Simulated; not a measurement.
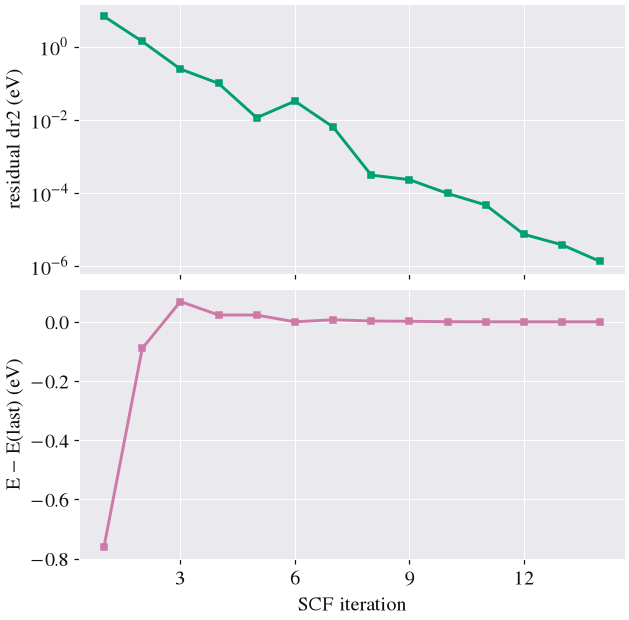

The plot shows the SCF iterations of a calculation: density residual dr2, Harris–Foulkes energy less its last value.

TiSe (2 atoms in the cell), run with an electronic-structure code.

```
crystal:
  lattice:
    - [0.0, 2.9525565233, 2.9525565233]
    - [2.9525565233, 0.0, 2.9525565233]
    - [2.9525565233, 2.9525565233, 0.0]
  atoms:
    - { symbol: Ti, position: [0.0, 0.0, 0.0], spin: 2.0, spin_axis: [0, 0, 1] }
    - { symbol: Se, position: [0.25, 0.25, 0.25] }
basis:
  ecutwfc: 500
  ecutrho_ratio: 4
kpoints:
  mp_grid: { grid: [10, 10, 10] }
hamiltonian:
  xc: r2scan
  pseudopotentials: { kind: paw_fr }
scf:
  occupations: { method: gaussian, width: 0.05 }
output:
  forces: true
  stress: true
magnetization:
  noncollinear: true
  spin_orbit: true
```

Launched with:
```bash
dft run input.yaml --threads 2 --pin off --max-ram 2662MiB --backend cpu --events-out ev --progress --plain --runs-dir out
```

Q: How did this run end?

A: It did not finish: the time limit cut it off after 14 iterations. The residual is still falling at the last step (down to 1.3 × 10⁻⁶). The program keeps the magnetisation out of the quasi-Newton mixer until iteration 6 and then restarts the mixer with it.

Q: Read the residual at the first and at the last step drawn.

A: It starts near 7 and ends near 10⁻⁶ eV.

The run behind this (2 atoms in its input) was stopped at its time limit after 86 s of wall time on 2 threads of Arm Neoverse V2, with a peak memory of 1.1 GiB. The host was shared, so the time is rough. The program was a development build.
